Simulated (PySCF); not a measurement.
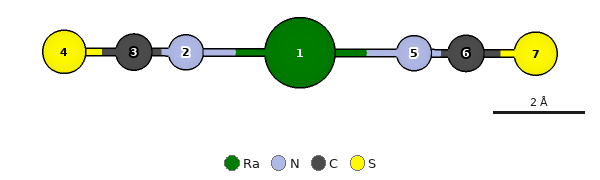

**Figure 1.** The structure as given in the input (ball-and-stick view, seen at a tilt; atoms are numbered from 1 in the order of the input). Sticks mark near contacts.

# Single-point calculation, with input and output: C2N2RaS2

The run: single-point calculation of C2N2RaS2 (Ra(NCS)2). Method and program: RKS B3LYP, Ra CRENBL with ECP78, N def2-SVP, C def2-SVP, S def2-SVP; non-relativistic Hamiltonian with a scalar-relativistic core potential; density fitting (PySCF 2.14.0).

It belongs to a series of runs on one base structure; here: finer grid at the relaxed geometry.

### What the program printed
```
init E= -1005.9330701086
  HOMO = -0.208357793623383  LUMO = -0.105058657221991  gap/eV = 2.81091
cycle= 1 E= -1005.93307012373  delta_E= -1.51e-08  |g|= 0.00018  |ddm|= 0.00111
  HOMO = -0.208354619519704  LUMO = -0.105051811953648  gap/eV = 2.81101
cycle= 2 E= -1005.93307007987  delta_E= 4.39e-08  |g|= 0.000424  |ddm|= 0.000781
  HOMO = -0.208354952609984  LUMO = -0.105061388146568  gap/eV = 2.81076
cycle= 3 E= -1005.93307013245  delta_E= -5.26e-08  |g|= 4.83e-05  |ddm|= 0.00057
  HOMO = -0.208356072752055  LUMO = -0.105059993175329  gap/eV = 2.81083
cycle= 4 E= -1005.93307013302  delta_E= -5.79e-10  |g|= 8.1e-06  |ddm|= 4.52e-05
  HOMO = -0.20835703324562  LUMO = -0.105058928809522  gap/eV = 2.81088
Extra cycle  E= -1005.93307013297  delta_E= 5.14e-11  |g|= 1.52e-05  |ddm|= 3.26e-05
converged SCF energy = -1005.93307013297
```

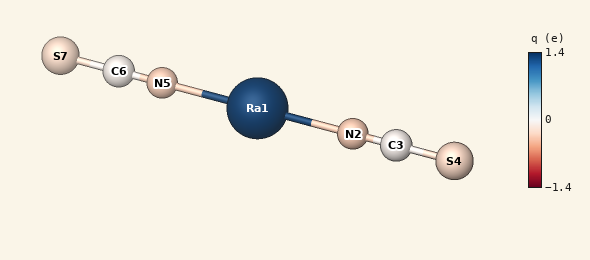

**Figure 2.** Mulliken charges, as the colour of each atom (ball-and-stick view, seen at an oblique angle; atoms are numbered from 1 in the order of the input). By element: Ra +1.35, N −0.36, C −0.06 and S −0.26 e.

This output came from the following input.

### Input file
```python
mol = gto.M(atom='''
Ra     0.00000    -0.00000    -0.00000
N     -0.00000    -0.00000     2.63060
C     -0.00000    -0.00000     3.82987
S      0.00000    -0.00000     5.43608
N      0.00000     0.00000    -2.63060
C      0.00000     0.00000    -3.82987
S     -0.00000     0.00000    -5.43608''',
    basis={'Ra': 'CRENBL', 'N': 'def2-SVP', 'C': 'def2-SVP', 'S': 'def2-SVP'},
    ecp={'Ra': 'CRENBL'},
    charge=0, spin=0)
mf = dft.RKS(mol, xc='B3LYP')
mf.grids.atom_grid = (75, 302)  # f atoms: at least (60, 302), unpruned
mf = mf.density_fit()  # Ra AutoAux, N def2-universal-JKFIT, C def2-universal-JKFIT, S def2-universal-JKFIT
mf.conv_tol = 1e-09; mf.max_cycle = 55
mf.kernel(dm0)
```

The script is an equivalent of the set-up of the self-consistent field. The run itself was carried out by a driver, which started from the orbitals of the step before it where there was one and computed the further properties.

Launch command:
```bash
OMP_NUM_THREADS=4 python <driver script>
```

### Key numbers

| quantity | value |
| --- | --- |
| outcome | converged |
| total energy | −1005.933070 hartree |
| HOMO | −5.67 eV |
| LUMO | −2.86 eV |
| largest force (length of the vector) | 0.004 eV/Å |
| dipole moment | 0.00 D |
| hardware | 4 threads of Intel Xeon (Granite Rapids), 192 GiB of memory available, shared host |
| wall time | 17 s (CPU time 66 s) |
| peak memory | 1.3 GiB |
